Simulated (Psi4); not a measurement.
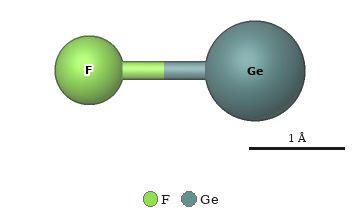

The input geometry (ball-and-stick view, seen on its broad side). Sticks mark near contacts.

## Geometry relaxation, with input and output: GeF (part 1 of 2)

The run: geometry relaxation of GeF, multiplicity 2. Method and program: HF/def2-SVP, UHF (Psi4 1.11).

### The input (fge.py)
```python
import psi4

psi4.set_memory('1600 MB')
psi4.set_num_threads(1)
psi4.set_output_file('fge.out', False)

with open('fge.xyz') as f:
    atoms = ''.join(f.readlines()[2:])
geom = psi4.geometry('0 2\n' + atoms + 'symmetry c1')

psi4.set_options(dict(basis='def2-SVP', reference='uhf', geom_maxiter=50))

E, wfn = psi4.optimize('hf', molecule=geom, return_wfn=True)
print(f'hf energy: {E:.10f} Eh')
geom.save_xyz_file('final.xyz', False)
```

### File fge.xyz
```
2
FGe
F      0.110400     1.418700     0.206200
Ge    -0.762800     0.035600    -0.410300
```

Machine: 1 thread of AMD EPYC (Zen 3), 128 GiB of memory available, shared host.

Run as:
```bash
python fge.py
```

### What the program printed
```
Psi4 1.11 release

gradient() will perform analytic gradient computation.

   => Loading Basis Set <=

    Name: DEF2-SVP
    Role: ORBITAL
    Keyword: BASIS

         ---------------------------------------------------------
                                   SCF
                              UHF Reference
                        1 Threads,   1525 MiB Core
         ---------------------------------------------------------

  ==> Geometry <==

    Molecular point group: c1
    Full point group: C_inf_v

    Geometry (in Angstrom), charge = 0, multiplicity = 2:

       Center              X                  Y                   Z               Mass
    ------------   -----------------  -----------------  -----------------  -----------------
         F            0.000000000000    -0.000000000000     1.390605438487    18.998403162730
         GE          -0.000000000000     0.000000000000    -0.357398022608    73.921177761000

  Running in c1 symmetry.

  Rotational constants: A = ************  B =      0.36503  C =      0.36503 [cm^-1]
  Rotational constants: A = ************  B =  10943.44068  C =  10943.44068 [MHz]
  Nuclear repulsion =   87.186919285327292

  Charge       = 0
  Multiplicity = 2
  Electrons    = 41
  Nalpha       = 21
  Nbeta        = 20

  ==> Algorithm <==

  SCF Algorithm Type is DF.
  DIIS enabled.
  MOM disabled.
  Fractional occupation disabled.
  Guess Type is SAD.
  Energy threshold   = 1.00e-08
  Density threshold  = 1.00e-08
  Integral threshold = 1.00e-12

  ==> Primary Basis <==

  Basis Set: DEF2-SVP
    Blend: DEF2-SVP
    Number of shells: 18
    Number of basis functions: 46
    Number of Cartesian functions: 50
    Spherical Harmonics?: true
    Max angular momentum: 2

   => Loading Basis Set <=

    Name: (DEF2-SVP AUX)
    Role: JKFIT
    Keyword: DF_BASIS_SCF

  ==> Integral Setup <==

  DFHelper Memory: AOs need 0.007 GiB; user supplied 1.118 GiB.
  SCF_SUBTYPE=INCORE selected. In-core MEM_DF algorithm will be used.
  Using in-core AOs.

  ==> MemDFJK: Density-Fitted J/K Matrices <==

    J tasked:                   Yes
    K tasked:                   Yes
    wK tasked:                   No
    Memory [MiB]:              1144
    Algorithm:                 Core
    Schwarz Cutoff:           1E-12
    Mask sparsity (%):       0.4726
    Fitting Condition:        1E-10

   => Auxiliary Basis Set <=

  Basis Set: (DEF2-SVP AUX)
    Blend: DEF2-UNIVERSAL-JKFIT
    Number of shells: 85
    Number of basis functions: 343
    Number of Cartesian functions: 464
    Spherical Harmonics?: true
    Max angular momentum: 5

  Minimum eigenvalue in the overlap matrix is 5.3684823437E-02.
  Reciprocal condition number of the overlap matrix is 1.8277217407E-02.
    Using symmetric orthogonalization.

  ==> Pre-Iterations <==

  SCF Guess: Superposition of Atomic Densities via on-the-fly atomic UHF (no occupation information).

   -------------------------
    Irrep   Nso     Nmo
   -------------------------
     A         46      46
   -------------------------
    Total      46      46
   -------------------------

  ==> Iterations <==

                           Total Energy        Delta E     RMS |[F,P]|

   @DF-UHF iter SAD: -2169.66914119829562   -2.16967e+03   0.00000e+00
   @DF-UHF iter   1: -2173.64796929268596   -3.97883e+00   4.24384e-02 ADIIS/DIIS
   @DF-UHF iter   2: -2174.16120363070104   -5.13234e-01   3.00233e-02 ADIIS/DIIS
   @DF-UHF iter   3: -2174.45492834915376   -2.93725e-01   3.46309e-03 ADIIS/DIIS
   @DF-UHF iter   4: -2174.46017828031609   -5.24993e-03   4.69140e-04 ADIIS/DIIS
   @DF-UHF iter   5: -2174.46037972902468   -2.01449e-04   1.09627e-04 ADIIS/DIIS
   @DF-UHF iter   6: -2174.46041193985093   -3.22108e-05   3.58612e-05 DIIS
   @DF-UHF iter   7: -2174.46041856838065   -6.62853e-06   1.50535e-05 DIIS
   @DF-UHF iter   8: -2174.46042005708750   -1.48871e-06   6.10690e-06 DIIS
   @DF-UHF iter   9: -2174.46042029302316   -2.35936e-07   1.99698e-06 DIIS
   @DF-UHF iter  10: -2174.46042031254274   -1.95196e-08   6.42894e-07 DIIS
   @DF-UHF iter  11: -2174.46042031401930   -1.47656e-09   2.00955e-07 DIIS
   @DF-UHF iter  12: -2174.46042031418983   -1.70530e-10   5.30854e-08 DIIS
   @DF-UHF iter  13: -2174.46042031420029   -1.04592e-11   1.41465e-08 DIIS
   @DF-UHF iter  14: -2174.46042031420211   -1.81899e-12   2.83577e-09 DIIS
  Energy and wave function converged.

  ==> Post-Iterations <==

   @Spin Contamination Metric:   1.397406302E-02
   @S^2 Expected:                7.500000000E-01
   @S^2 Observed:                7.639740630E-01
   @S   Expected:                5.000000000E-01
   @S   Observed:                5.000000000E-01

    Orbital Energies [Eh]
    ---------------------

    Alpha Occupied:

       1A   -405.235056     2A    -52.161259     3A    -46.262283
       4A    -46.261581     5A    -46.260038     6A    -26.245769
       7A     -7.220773     8A     -5.197062     9A     -5.196580
      10A     -5.191775    11A     -1.679469    12A     -1.669002
      13A     -1.667108    14A     -1.666056    15A     -1.661869
      16A     -1.499412    17A     -0.715725    18A     -0.634754
      19A     -0.611480    20A     -0.501586    21A     -0.282062

    Alpha Virtual:

      22A      0.009885    23A      0.130193    24A      0.263152
      25A      0.469848    26A      0.495116    27A      0.520780
      28A      0.521457    29A      0.549210    30A      0.587598
      31A      0.608288    32A      0.785836    33A      1.559277
      34A      1.583229    35A      1.589114    36A      2.012873
      37A      2.664986    38A      2.697958    39A      2.698555
      40A      2.734128    41A      2.742922    42A      3.493566
      43A      3.493573    44A      3.530594    45A      3.530945
      46A      3.869170

    Beta Occupied:

       1A   -405.233055     2A    -52.160778     3A    -46.261584
       4A    -46.259994     5A    -46.257590     6A    -26.242295
       7A     -7.217251     8A     -5.197125     9A     -5.192246
      10A     -5.182000    11A     -1.679247    12A     -1.669477
      13A     -1.663414    14A     -1.661137    15A     -1.658228
      16A     -1.490895    17A     -0.691057    18A     -0.610236
      19A     -0.604564    20A     -0.447977

    Beta Virtual:

      21A      0.024318    22A      0.069483    23A      0.148583
      24A      0.279800    25A      0.502845    26A      0.540132
      27A      0.551054    28A      0.580845    29A      0.583655
      30A      0.611001    31A      0.644561    32A      0.805692
      33A      1.562126    34A      1.590173    35A      1.597870
      36A      2.017322    37A      2.668328    38A      2.716343
      39A      2.720467    40A      2.735588    41A      2.760021
      42A      3.498922    43A      3.498924    44A      3.531733
      45A      3.537834    46A      3.872999

    Final Occupation by Irrep:
              A
    DOCC [    20 ]
    SOCC [     1 ]
    NA   [    21 ]
    NB   [    20 ]

  @DF-UHF Final Energy: -2174.46042031420211

   => Energetics <=

    Nuclear Repulsion Energy =             87.1869192853272921
    One-Electron Energy =               -3208.0938297314855845
    Two-Electron Energy =                 946.4464901319560113
    Total Energy =                      -2174.4604203142021106

  UHF NO Occupations:
  HONO-2 :   19  A 1.9998561
  HONO-1 :   20  A 1.9932156
  HONO-0 :   21  A 1.0000000
  LUNO+0 :   22  A 0.0067844
  LUNO+1 :   23  A 0.0001439
  LUNO+2 :   24  A 0.0000255
  LUNO+3 :   25  A 0.0000227

Computation Completed

Properties will be evaluated at   0.000000,   0.000000,   0.000000 [a0]

Properties computed using the SCF density matrix

 Multipole Moments:

 ------------------------------------------------------------------------------------
     Multipole            Electronic (a.u.)      Nuclear  (a.u.)        Total (a.u.)
 ------------------------------------------------------------------------------------

 L = 1.  Multiply by 2.5417464519 to convert [e a0] to [Debye]
 Dipole X            :         -0.0000000            0.0000000           -0.0000000
 Dipole Y            :          0.0000000           -0.0000000            0.0000000
 Dipole Z            :         -2.8849565            2.0384707           -0.8464858
 Magnitude           :                                                    0.8464858

 ------------------------------------------------------------------------------------

	total time  =          2 seconds =       0.03 minutes

         ------------------------------------------------------------
                                   SCF GRAD
         ------------------------------------------------------------

  ==> Geometry <==

    Molecular point group: c1
    Full point group: C_inf_v

    Geometry (in Angstrom), charge = 0, multiplicity = 2:

       Center              X                  Y                   Z               Mass
    ------------   -----------------  -----------------  -----------------  -----------------
         F            0.000000000000    -0.000000000000     1.390605438487    18.998403162730
         GE          -0.000000000000     0.000000000000    -0.357398022608    73.921177761000

  Nuclear repulsion =   87.186919285327292

  ==> Basis Set <==

  Basis Set: DEF2-SVP
    Blend: DEF2-SVP
    Number of shells: 18
    Number of basis functions: 46
    Number of Cartesian functions: 50
    Spherical Harmonics?: true
    Max angular momentum: 2

  ==> DFJKGrad: Density-Fitted SCF Gradients <==

    Gradient:                    1
    J tasked:                  Yes
    K tasked:                  Yes
    wK tasked:                  No
    Integrals threads:           1
    Memory [MiB]:             1144
    Schwarz Cutoff:          1E-12
    Fitting Condition:       1E-10

   => Auxiliary Basis Set <=

  Basis Set: (DEF2-SVP AUX)
    Blend: DEF2-UNIVERSAL-JKFIT
    Number of shells: 85
    Number of basis functions: 343
    Number of Cartesian functions: 464
    Spherical Harmonics?: true
    Max angular momentum: 5

  -Total Gradient:
     Atom            X                  Y                   Z
    ------   -----------------  -----------------  -----------------
       1        0.000000000003    -0.000000000004     0.001965315293
       2       -0.000000000003     0.000000000004    -0.001965315303

	total time  =          0 seconds =       0.00 minutes

    			-----------------------------------------

    			 OPTKING 3.0: for geometry optimizations

    			        with contributions from

    			-----------------------------------------

	                            ===> Fragment 1 <==

	 Z (Atomic Numbers)          Masses                          Geom
	       9.000000            18.998403          0.00000000 -0.00000000  2.62786343
	      32.000000            73.921178         -0.00000000  0.00000000 -0.67538438

	 - Coordinate -           - BOHR/RAD -       - ANG/DEG -
	 R(1,2)           =         3.303248           1.748003

	        --- Internal Coordinate Step in ANG or DEG, aJ/ANG or AJ/DEG ---
	-------------------------------------------------------------------------------
	           Coordinate      Previous         Force          Change          New
	           ----------      --------        ------          ------        ------
	               R(1,2)       1.74800       -0.01619       -0.00339       1.74461
	-------------------------------------------------------------------------------

	                                 ==> Convergence Check <==

	Measures of convergence in internal coordinates in au.

	Criteria marked as inactive (o), active & met (*), and active & unmet ( ).
```

Timing: the Psi4 run behind this (2 atoms in its input) took 5.4 s (wall time) on one thread of AMD EPYC 7R43 (Zen 3). The machine was shared with other jobs.
